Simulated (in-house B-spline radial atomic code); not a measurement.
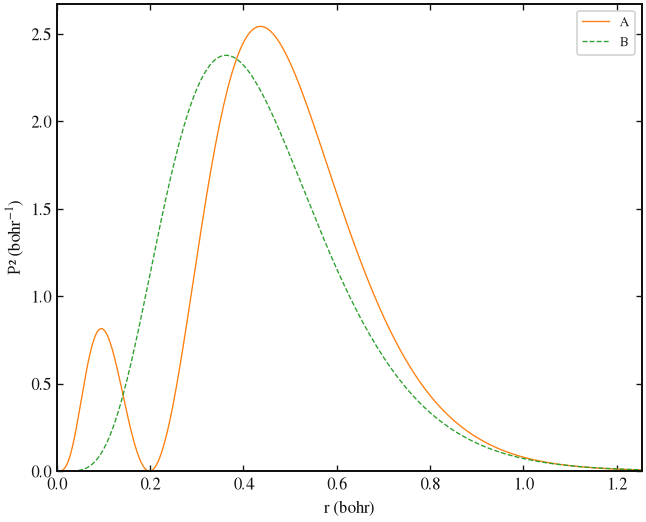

Kr¹⁵⁺ (Z = 36, 21 electrons); electrons: [Ne] 3s2 3p5 3d3 7s1 (open shells shared over both j by 2j + 1). Method: Dirac-Hartree-Fock, average of configuration, Fermi nucleus, basis-set limit; computed with an in-house B-spline radial code.

The plot shows the radial probability densities P² (large components) of 3d3/2 and 3p3/2.

### Which curve belongs to which orbital?

A is 3p3/2; B is 3d3/2. 3d3/2: outer maximum at 0.363 bohr, ⟨r⟩ = 0.442 bohr, 0 nodes, eigenvalue −576.5 eV; 3p3/2: outer maximum at 0.437 bohr, ⟨r⟩ = 0.482 bohr, 1 node, eigenvalue −679.7 eV.

Time and hardware: the calculation behind this took 0.91 s of wall time on one thread (processor not recorded).
